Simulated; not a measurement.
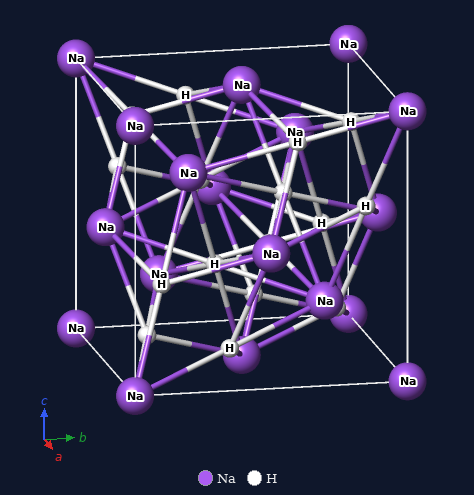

Structure drawing (ball-and-stick), viewed slightly off an axis. The conventional unit cell is outlined; an atom on or near a face, edge or corner is repeated at each equivalent position. Cell: a = 6.23 Å, b = 6.23 Å, c = 6.23 Å, α = 90.00°, β = 90.00°, γ = 90.00°.

The initial geometry was a structure type filled with these elements by a generator (whether the compound takes this form wasn't checked). Earlier steps of the study may have refined or changed the cell and positions. The program was used for an electronic-structure calculation on it.

Explain the picture.

The stoichiometry is NaH₂. The atoms follow space group Fd-3m (No. 227); the Bravais lattice is face-centred cubic. The structure is of the kind named cubic Laves phase (C15, MgCu₂ type). Cell content 8 Na, 16 H; Z = 8. Around each Na lie twelve H at about 2.6 Å. About every H there are six Na at about 2.6 Å. The bonds build a three-dimensional framework.

Calculation details: DFT PBE, scalar-relativistic, plane waves, PAW; a kinetic-energy cutoff of 420 eV, k-points about 0.17 Å⁻¹ apart, Gaussian smearing of 0.1 eV, no spin polarisation.

Is the electronic structure metallic or gapped?

A metal: bands cross the Fermi level.

What net charge does each kind of atom have (Bader)?

Na +0.78 e; H -0.39 e.

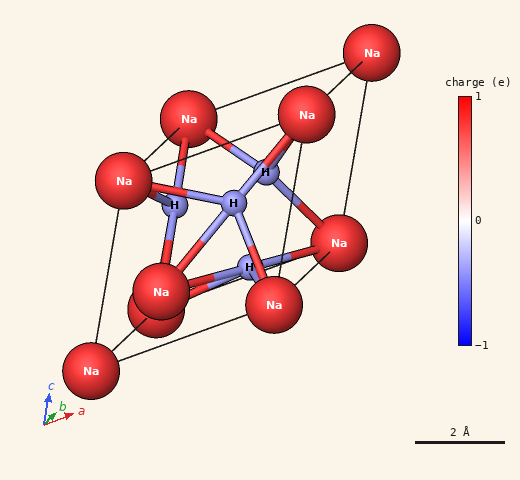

The atoms coloured by those charges. The run's cell of 6 atoms is drawn, so axes and origin can differ from the first picture.

Does the calculation find this structure at rest?

Yes. All forces vanish to within 0.01 eV/Å. The pressure is 0.0 GPa, close to zero.

The PBE single point behind this (6 atoms in its input) took 25 s (wall time) on one thread of Arm Neoverse V1, with a peak memory of 0.34 GiB. The command was `dft run input.yaml --threads 1 --pin off --max-ram 2048MiB --backend cpu --events-out ev --progress --plain --runs-dir out`. The host was shared, so the time is rough. The program was a development build.
